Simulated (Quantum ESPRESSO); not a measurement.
# Match the bands to the compounds

P, As and Sb in single layers of one structure, each computed with PBE in Quantum ESPRESSO. They differ in one element alone, P, As and Sb, which stand in one column of the periodic table. Each panel has its zero at its own valence-band top.

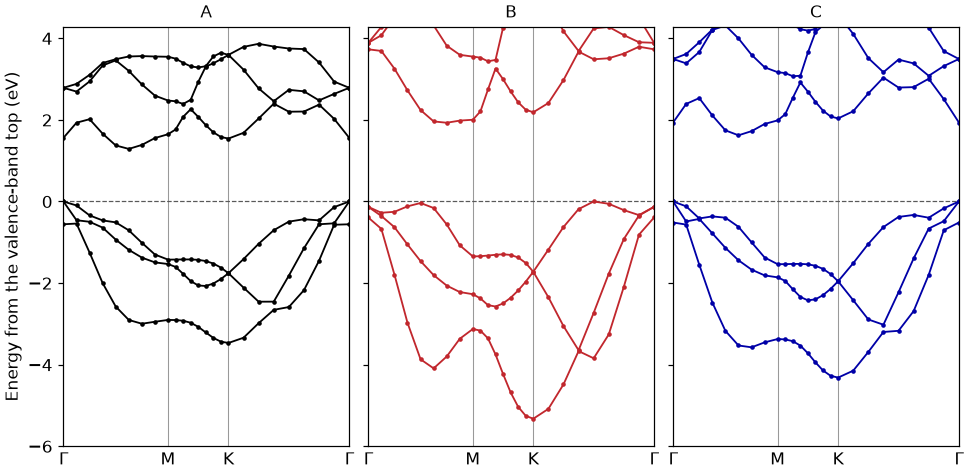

**Which panel shows which compound? The gap falls down the column in these runs.**

A is Sb, B is P and C is As.

```
compound  a (Å)  gap on the path (eV)      kind                                     valence top                               conduction bottom
       P   3.28                  1.93  indirect  between Γ and K (about 50 % of the way from Γ)  between M and Γ (about 25 % of the way from M)
      As   3.61                  1.62  indirect                                               Γ  between M and Γ (about 38 % of the way from M)
      Sb   4.13                  1.29  indirect                                               Γ  between M and Γ (about 38 % of the way from M)
```

All three gaps are indirect on this path. Spin–orbit coupling is left out, which matters most for the heaviest of them.

Wall times in the study that this comes from, which may hold more runs than are used here (Quantum ESPRESSO's pw.x, PBE, 2 atoms), all on 4 MPI ranks of Arm Neoverse V1, shared host:

| run | formula | k-mesh | cutoff | wall time |
| --- | --- | --- | --- | --- |
| SCF | P | 12×12×1 | 36 Ry | 3.7 s |
| bands at fixed density | P | – | 36 Ry | 2.5 s |
| SCF | As | 12×12×1 | 76 Ry | 20 s |
| bands at fixed density | As | – | 76 Ry | 9.6 s |
| SCF | Sb | 9×9×1 | 72 Ry | 18 s |
| bands at fixed density | Sb | – | 72 Ry | 13 s |

Each time is that of one step. Some steps read the files of earlier runs, which need not all be listed here.

[This study's Quantum ESPRESSO runs used version 7.5.]
